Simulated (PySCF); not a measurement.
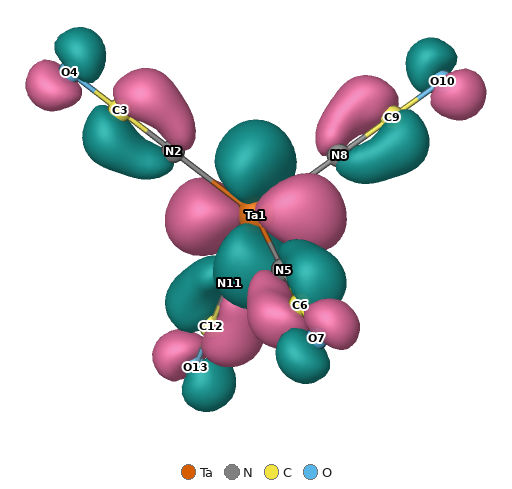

Figure. C₄N₄O₄Ta (charge +1). The LUMO at ±0.1 Å⁻³ᐟ² (teal and pink are the two phases), seen at a tilt.

Core potentials replace the inner electrons of Ta.

Theory: RKS BP86, Ta def2-SVP with ECP60, N def2-SVP, C def2-SVP, O def2-SVP; non-relativistic Hamiltonian with scalar-relativistic core potentials where named; density fitting (PySCF 2.14.0).

```yaml
atoms:
  - { symbol: Ta, position_ang: [0.0000, 0.0000, 0.0000] }
  - { symbol: N, position_ang: [1.1146, 1.1146, 1.1146] }
  - { symbol: C, position_ang: [1.8288, 1.8288, 1.8288] }
  - { symbol: O, position_ang: [2.5012, 2.5012, 2.5012] }
  - { symbol: N, position_ang: [-1.1146, -1.1146, 1.1146] }
  - { symbol: C, position_ang: [-1.8288, -1.8288, 1.8288] }
  - { symbol: O, position_ang: [-2.5012, -2.5012, 2.5012] }
  - { symbol: N, position_ang: [1.1146, -1.1146, -1.1146] }
  - { symbol: C, position_ang: [1.8288, -1.8288, -1.8288] }
  - { symbol: O, position_ang: [2.5012, -2.5012, -2.5012] }
  - { symbol: N, position_ang: [-1.1146, 1.1146, -1.1146] }
  - { symbol: C, position_ang: [-1.8288, 1.8288, -1.8288] }
  - { symbol: O, position_ang: [-2.5012, 2.5012, -2.5012] }
```

Q: What is the character of this orbital?

A: Its weight (Hirshfeld) is mainly on Ta1 (about 45 %). It is one of a degenerate set, so its orientation is arbitrary. Its energy is −8.41 eV.

Timing: the PySCF run behind this (13 atoms in its input) took 36 s of wall time on 4 threads of Arm Neoverse V2. The host was shared with other jobs, which can slow a run.
